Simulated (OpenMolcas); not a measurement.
# [SiF3]− (SMILES F[Si-](F)F): a chain of runs

Aim: a single-point energy (UHF/STO-3G), then the energy (CASSCF(2,2)/STO-3G), then the energy (CASPT2(2,2)/STO-3G), then a single-point energy (SC-NEVPT2(2,2)/STO-3G), then a single-point energy (MRCI(2,2)/STO-3G) of [SiF3]−. 

The results are computed with OpenMolcas 26.06.

3 further runs of the same task are left out: 2 that didn't finish, 1 set aside as unsound or not needed.

**1. Starting point**

[SiF3]−: 4 atoms, total charge -1, spin state singlet. As SMILES, `F[Si-](F)F`. The Si1–F4 distance was set to 2.970 Å, away from the relaxed value. At this shape a bond of the SMILES string is far longer than usual.

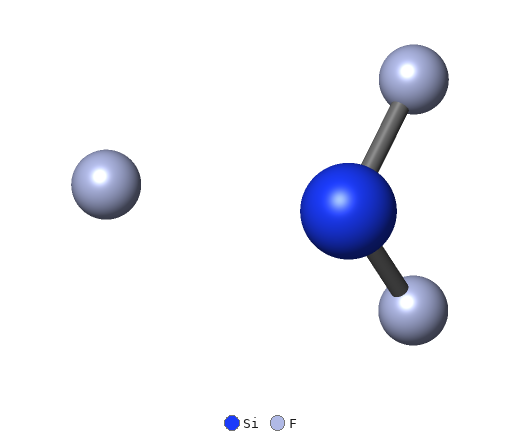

The structure, seen from a chosen angle (silicon blue, fluorine light blue).

**2. The energy at UHF/STO-3G (run 1)**

The input, step1.input:

```
* F3Si Hartree-Fock
>>> EXPORT MOLCAS_PRINT=2

&GATEWAY
 BASLIB=$CurrDir
 BASISSET
 Si.STO-3G....
 Si1 0.544559 0.928865 1.367792 angstrom
 End of Basis
 BASISSET
 F.STO-3G....
 F2 1.977339 0.892135 0.465792 angstrom
 F3 -0.138281 2.173345 0.439932 angstrom
 F4 -0.736530 -1.225060 -0.225300 angstrom
 End of Basis

&SEWARD

&SCF
 UHF
 CHARGE=-1
 SCRAMBLE=0.25
 PRORBITALS=1 1
```

The basis set STO-3G is read from a file made from the Basis Set Exchange's data (not shown).

Started as:

```bash
export MOLCAS_MEM=1860
pymolcas step1.input > step1.log
```

Log:

```text
--- Start Module: gateway ---
[...]
--- Stop Module: gateway /rc=_RC_ALL_IS_WELL_ ---
--- Start Module: seward ---
[...]
      Basis functions           24
--- Stop Module: seward /rc=_RC_ALL_IS_WELL_ ---
--- Start Module: scf ---
[...]
       Convergence after  26 Iterations
[...]
::    Total SCF energy                               -579.4520836747
[...]
      Total spin, S                                     0.5884836081
[...]
      Total electronic charge=   42.000000
      Total            charge=   -1.000000
[...]
      Dipole Moment (debye):
      Origin of the operator (angstrom)=    0.4258    0.7173    0.6025
                   X= -1.1003E+00               Y= -1.8582E+00               Z= -1.1051E+00           Total=  2.4258E+00
      Center of Charge (angstrom)
[...]
--- Stop Module: scf /rc=_RC_ALL_IS_WELL_ ---
[...]
```

Wall time 1.8 s (1 thread of Arm Neoverse V2, shared host); peak memory 0.37 GiB.

**3. The energy at CASSCF(2,2)/STO-3G (run 2)**

The input, step2.inp:

```
&GATEWAY
BasLib = $CurrDir
BasisSet
Si.STO-3G....
Si1 0.544559 0.928865 1.367792 angstrom
End of Basis
BasisSet
F.STO-3G....
F2 1.977339 0.892135 0.465792 angstrom
F3 -0.138281 2.173345 0.439932 angstrom
F4 -0.736530 -1.225060 -0.225300 angstrom
End of Basis
&SEWARD
&RASSCF
FileOrb = $CurrDir/step1.UnaOrb
Spin = 1
Nactel = 2 0 0
Inactive = 20
Ras2 = 2
OrbListing = Nothing
```

The basis set STO-3G is read from a file made from the Basis Set Exchange's data (not shown).

Started as:

```bash
export MOLCAS_MEM=1860
pymolcas step2.inp > step2.log
```

Log:

```text
--- Start Module: gateway ---
[...]
--- Stop Module: gateway /rc=_RC_ALL_IS_WELL_ ---
--- Start Module: seward ---
[...]
      Basis functions           24
--- Stop Module: seward /rc=_RC_ALL_IS_WELL_ ---
--- Start Module: rasscf ---
[...]
      Number of active orbitals                  2
[...]
      Spin quantum number                      0.0
[...]
      Active orbitals                            2
[...]
      Number of CSFs                             3
[...]
      Number of root(s) required                 1
[...]
      Convergence after 14 iterations
[...]
      printout of CI-coefficients larger than  0.05 for root  1
      energy=    -579.458833
      conf/sym  11     Coeff  Weight
             1  20  -0.85882 0.73757
             3  02   0.51228 0.26243
      Natural orbitals and occupation numbers for root  1
      sym 1:   1.475141   0.524859
      ************************************************************************************************************************
      *                                                    Final results                                                     *
[...]
::    RASSCF root number  1 Total energy:   -579.45883327
[...]
      Total electronic charge=   42.000000
      Total            charge=   -1.000000
[...]
      Dipole Moment (debye):
      Origin of the operator (angstrom)=    0.4258    0.7173    0.6025
                   X= -8.6880E-01               Y= -1.4698E+00               Z= -8.6718E-01           Total=  1.9150E+00
      Center of Charge (angstrom)
[...]
--- Stop Module: rasscf /rc=_RC_ALL_IS_WELL_ ---
[...]
```

Run time: 1.6 s. Hardware: 1 thread of Arm Neoverse V2, shared host; peak memory 0.37 GiB.

**4. A single-point energy at CASPT2(2,2)/STO-3G (run 3)**

The input, step3.inp:

```
* F3Si CASPT2

&gateway
  baslib = $CurrDir
  basisset
  Si.STO-3G....
  Si1 0.544559 0.928865 1.367792 angstrom
  End of Basis
  basisset
  F.STO-3G....
  F2 1.977339 0.892135 0.465792 angstrom
  F3 -0.138281 2.173345 0.439932 angstrom
  F4 -0.736530 -1.225060 -0.225300 angstrom
  End of Basis

&seward

&rasscf
  fileorb = $CurrDir/step2.RasOrb
  spin = 1
  nactel = 2 0 0
  inactive = 20
  ras2 = 2
  orblisting = Nothing

&caspt2
  imaginary = 0.1
  frozen = 8
```

The basis set STO-3G is read from a file made from the Basis Set Exchange's data (not shown).

Started as:

```bash
export MOLCAS_MEM=1860
pymolcas step3.inp > step3.log
```

Log:

```text
--- Start Module: gateway ---
[...]
--- Stop Module: gateway /rc=_RC_ALL_IS_WELL_ ---
[...]
      Basis functions           24
[...]
--- Start Module: rasscf ---
[...]
      Number of active orbitals                  2
[...]
      Spin quantum number                      0.0
[...]
      Active orbitals                            2
[...]
      Number of CSFs                             3
[...]
      Number of root(s) required                 1
[...]
      Convergence after  4 iterations
[...]
      printout of CI-coefficients larger than  0.05 for root  1
      energy=    -579.458833
      conf/sym  11     Coeff  Weight
             1  20  -0.85882 0.73757
             3  02   0.51228 0.26243
      Natural orbitals and occupation numbers for root  1
      sym 1:   1.475141   0.524859
      ************************************************************************************************************************
      *                                                    Final results                                                     *
[...]
::    RASSCF root number  1 Total energy:   -579.45883327
[...]
      Total electronic charge=   42.000000
      Total            charge=   -1.000000
[...]
      Dipole Moment (debye):
      Origin of the operator (angstrom)=    0.4258    0.7173    0.6025
                   X= -8.6880E-01               Y= -1.4698E+00               Z= -8.6721E-01           Total=  1.9150E+00
      Center of Charge (angstrom)
[...]
--- Stop Module: rasscf /rc=_RC_ALL_IS_WELL_ ---
--- Start Module: caspt2 ---
[...]
 ###    WARNING: User changed nr of frozen orbitals.                         ###
 ###############################################################################
[...]
      E2 (Variational):          -0.0460252904
      Total energy:            -579.5048585589
[...]
      Reference weight:           0.97442
[...]
::    CASPT2 Root  1     Total energy:   -579.50485856
[...]
--- Stop Module: caspt2 /rc=_RC_ALL_IS_WELL_ ---
[...]
```

It took 1.4 s on 1 thread of Arm Neoverse V2, shared host; peak memory 0.37 GiB.

**5. The energy at SC-NEVPT2(2,2)/STO-3G (run 4)**

The input, step4.inp:

```
&gateway
baslib=$CurrDir
basisset
Si.STO-3G....
Si1 0.544559 0.928865 1.367792 angstrom
End of Basis
basisset
F.STO-3G....
F2 1.977339 0.892135 0.465792 angstrom
F3 -0.138281 2.173345 0.439932 angstrom
F4 -0.736530 -1.225060 -0.225300 angstrom
End of Basis
&seward
&rasscf
fileorb=$CurrDir/step2.RasOrb
spin=1
nactel=2 0 0
inactive=20
ras2=2
orblisting=Nothing
&caspt2
sc-nevpt2
frozen=8
```

The basis set STO-3G is read from a file made from the Basis Set Exchange's data (not shown).

Started as:

```bash
export MOLCAS_MEM=1860
pymolcas step4.inp > step4.log
```

Log:

```text
--- Start Module: gateway ---
[...]
--- Stop Module: gateway /rc=_RC_ALL_IS_WELL_ ---
[...]
      Basis functions           24
[...]
--- Start Module: rasscf ---
[...]
      Number of active orbitals                  2
[...]
      Spin quantum number                      0.0
[...]
      Active orbitals                            2
[...]
      Number of CSFs                             3
[...]
      Number of root(s) required                 1
[...]
      Convergence after  4 iterations
[...]
      printout of CI-coefficients larger than  0.05 for root  1
      energy=    -579.458833
      conf/sym  11     Coeff  Weight
             1  20  -0.85882 0.73757
             3  02   0.51228 0.26243
      Natural orbitals and occupation numbers for root  1
      sym 1:   1.475141   0.524859
      ************************************************************************************************************************
      *                                                    Final results                                                     *
[...]
::    RASSCF root number  1 Total energy:   -579.45883327
[...]
      Total electronic charge=   42.000000
      Total            charge=   -1.000000
[...]
      Dipole Moment (debye):
      Origin of the operator (angstrom)=    0.4258    0.7173    0.6025
                   X= -8.6880E-01               Y= -1.4698E+00               Z= -8.6721E-01           Total=  1.9150E+00
      Center of Charge (angstrom)
[...]
--- Stop Module: rasscf /rc=_RC_ALL_IS_WELL_ ---
--- Start Module: caspt2 ---
[...]
 ###    WARNING: User changed nr of frozen orbitals.                         ###
 ###############################################################################
[...]
      E2 (Variational):          -0.0447884153
[...]
      E2 (Variational):          -0.0447626115
      Total energy:            -579.5035958800
[...]
      Reference weight:           0.97613
[...]
::    SC-NEVPT2 Root  1     Total energy:   -579.50359588
[...]
--- Stop Module: caspt2 /rc=_RC_ALL_IS_WELL_ ---
[...]
```

Wall time 1.4 s (1 thread of Arm Neoverse V2, shared host); peak memory 0.37 GiB.

**6. The energy at MRCI(2,2)/STO-3G (run 5)**

The input, step5.input:

```
&GATEWAY
BasLib=$CurrDir
BasisSet
Si.STO-3G....
Si1 0.544559 0.928865 1.367792 angstrom
End of Basis
BasisSet
F.STO-3G....
F2 1.977339 0.892135 0.465792 angstrom
F3 -0.138281 2.173345 0.439932 angstrom
F4 -0.736530 -1.225060 -0.225300 angstrom
End of Basis
&SEWARD
&RASSCF
FileOrb=$CurrDir/step2.RasOrb
Spin=1
Nactel=2 0 0
Inactive=20
Ras2=2
OrbListing=Nothing
&MOTRA
LumOrb
Frozen=8
&GUGA
Electrons=26
Spin=1
Inactive=12
Active=2
CIAll=1
&MRCI
SDCI
```

The basis set STO-3G is read from a file made from the Basis Set Exchange's data (not shown).

Started as:

```bash
export MOLCAS_MEM=1860
pymolcas step5.input > step5.log
```

Log:

```text
--- Start Module: gateway ---
[...]
--- Stop Module: gateway /rc=_RC_ALL_IS_WELL_ ---
[...]
      Basis functions           24
[...]
      Number of active orbitals                  2
[...]
      Spin quantum number                      0.0
[...]
      Active orbitals                            2
[...]
      Number of CSFs                             3
[...]
      Number of root(s) required                 1
[...]
      Convergence after  4 iterations
[...]
      printout of CI-coefficients larger than  0.05 for root  1
      energy=    -579.458833
      conf/sym  11     Coeff  Weight
             1  20  -0.85882 0.73757
             3  02   0.51228 0.26243
      Natural orbitals and occupation numbers for root  1
      sym 1:   1.475141   0.524859
      ************************************************************************************************************************
      *                                                    Final results                                                     *
[...]
::    RASSCF root number  1 Total energy:   -579.45883327
[...]
      Dipole Moment (debye):
      Origin of the operator (angstrom)=    0.4258    0.7173    0.6025
                   X= -8.6880E-01               Y= -1.4698E+00               Z= -8.6721E-01           Total=  1.9150E+00
      Center of Charge (angstrom)
[...]
      *** WARNING: Default frozen orbitals is overwritten by user input.
      *** Default values:   5
[...]
--- Start Module: guga ---
[...]
--- Stop Module: guga /rc=_RC_ALL_IS_WELL_ ---
--- Start Module: mrci ---
[...]
       (But an ACPF correction will be computed)
       USE THE DEFAULT ACPF G-VALUE GFAC=   7.6923076923076927E-002
[...]
                      CI ENERGY:  -579.51506572
[...]
                ACPF CORRECTION:    -0.00241031
[...]
      Total electronic charge=   42.000000
      Total            charge=   -1.000000
[...]
     ACPF CORRECTION:     -0.00241031
[...]
  CI State   1     Total energy:   -579.51506572     QDav:     -0.00262053     QACPF:     -0.00241031
[...]
--- Stop Module: mrci /rc=_RC_ALL_IS_WELL_ ---
[...]
```

It took 1.9 s on 1 thread of Arm Neoverse V2, shared host; peak memory 0.37 GiB.

**7. Summary of results**

```
                                                                quantity          value
                                         run 1, UHF/STO-3G: total energy  -579.45208 Eh
                                          run 1, UHF/STO-3G: HOMO energy        5.47 eV
                                          run 1, UHF/STO-3G: LUMO energy       14.73 eV
run 1, UHF/STO-3G: HOMO–LUMO gap (to an unbound level, set by the basis)        9.26 eV
                                                 run 1, UHF/STO-3G: ⟨S²⟩          0.935
                                 run 2, CASSCF(2,2)/STO-3G: total energy  -579.45883 Eh
                                 run 3, CASPT2(2,2)/STO-3G: total energy  -579.50486 Eh
                              run 4, SC-NEVPT2(2,2)/STO-3G: total energy  -579.50360 Eh
                                   run 5, MRCI(2,2)/STO-3G: total energy  -579.51507 Eh
```

⟨S²⟩ (run 1, UHF/STO-3G) is 0.93 where a pure singlet has 0.00: the reference is spin-contaminated. The HOMO (run 1, UHF/STO-3G) lies at positive energy, 5.47 eV: the electron is unbound at this level or held by a compact basis; values depend on the basis. Mulliken charges (run 4, SC-NEVPT2(2,2)/STO-3G) of the CASSCF density run from -0.46 on F3 to +0.02 on Si1; they depend strongly on the basis. Mulliken charges (run 5, MRCI(2,2)/STO-3G) of the CASSCF density run from -0.46 on F3 to +0.02 on Si1.
